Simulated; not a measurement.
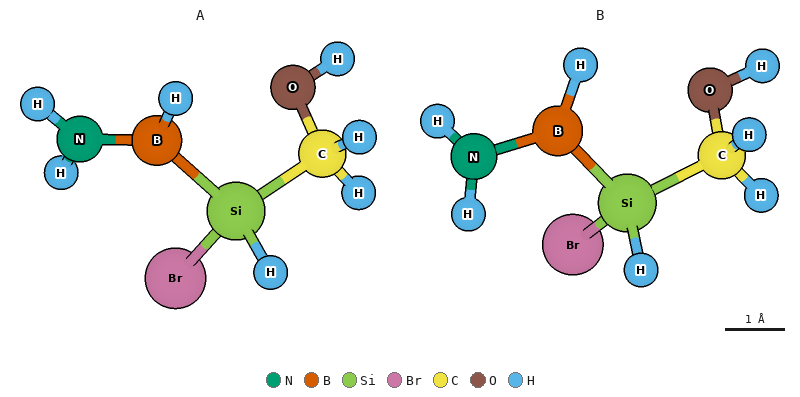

Two geometries of CH7BBrNOSi, drawn at one scale. One is the start of a relaxation, the other its converged end. The picture is a ball-and-stick view, seen at a tilt.

The calculation used RKS revPBE/def2-SVP. (no spin polarisation; force threshold 0.015 eV/Å; at most 40 steps)

Q: Which of the two is the end point?

A: Structure A is the relaxed one. The run was meant to prepare an end point of a later path (inversion) calculation, from a guessed geometry; whether the relaxed structure still is that end point isn't judged here. Over 14 accepted moves (15 points after the start) the energy falls by 137.2 kJ/mol. Largest force component: 3.5 eV/Å at the start, 0.011 eV/Å at the end. The line search rejected the trial step at point 9 of the run, counted from 0. An H atom moves most after the best rigid fit: 1.34 Å. Largest moves by element: H 1.34 Å, N 0.76 Å, Br 0.72 Å, Si 0.36 Å, O 0.30 Å, B 0.29 Å. Some distances before and after: B–N 1.578 → 1.396 Å, Br–Si 2.176 → 2.295 Å, C–Si 1.849 → 1.920 Å, B–Si 1.961 → 2.030 Å. Among the angles between lasting bonds that change: B–N–H 103.0° → 123.9°, B–N–H 104.3° → 122.3°, B–Si–H 106.9° → 114.6°. Among other motions, groups turn about B–Si by about 60°. The run took 47 s on 2 threads of Intel(R) Xeon(R) Platinum 8488C (Sapphire Rapids), on a shared host, peak memory 0.24 GiB.
